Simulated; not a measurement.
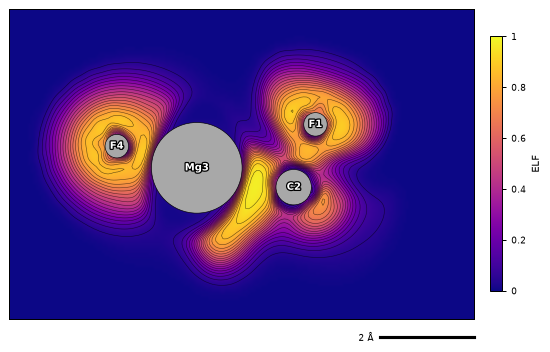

*CH₂F₂Mg. Electron localisation function on the plane of atoms F1, C2 and Mg3. Grey discs cover the atomic cores.*

The calculation used RKS PBE0/def2-SVP.

Input file:

```
crystal:
  periodic: [false, false, false]
  atoms:
    - { symbol: F, position_ang: [-1.24438, 1.31848, 0.1411] }
    - { symbol: C, position_ang: [-0.05951, 0.62346, 0.0874] }
    - { symbol: Mg, position_ang: [-0.54682, -1.37586, -0.24585] }
    - { symbol: F, position_ang: [0.86414, -2.35149, -0.29608] }
    - { symbol: H, position_ang: [0.53592, 1.03379, -0.73055] }
    - { symbol: H, position_ang: [0.45065, 0.75162, 1.04399] }
basis:
  gaussian: { orbitals: def2-SVP }
hamiltonian:
  xc: pbe0
relax:
  f_tol: 0.02
  max_steps: 40
scf:
  lower_state_search: "off"
output:
  orbitals: {}
```

Run with:

```sh
dft run input.yaml --threads 1 --pin off --max-ram 2048MiB --backend cpu --events-out ev --progress --plain --runs-dir out
```

The fields are those of the relaxed geometry.

**Read the bonding off the picture.**

The plane passes through F, C and Mg nuclei.
C–F (1.41 Å): the ELF peaks at about 0.85 between the atoms: a polar covalent bond.
Mg–F (1.76 Å): the ELF peaks at about 0.90 in the valence shell of F, 0.5 Å from its nucleus, and is about 0.10 at the midpoint (a largely ionic contact).
C–Mg (2.10 Å): the ELF peaks at about 1 in the valence shell of C, 0.8 Å from its nucleus, and is about 0.70 at the midpoint.
The ELF also peaks beside F1, away from the bonds: lone-pair regions.

The PBE0/def2-SVP relaxation behind this (6 atoms in its input) took 31 s on one thread of Arm Neoverse N1. The host was shared, so the time is rough. The program was a development build.
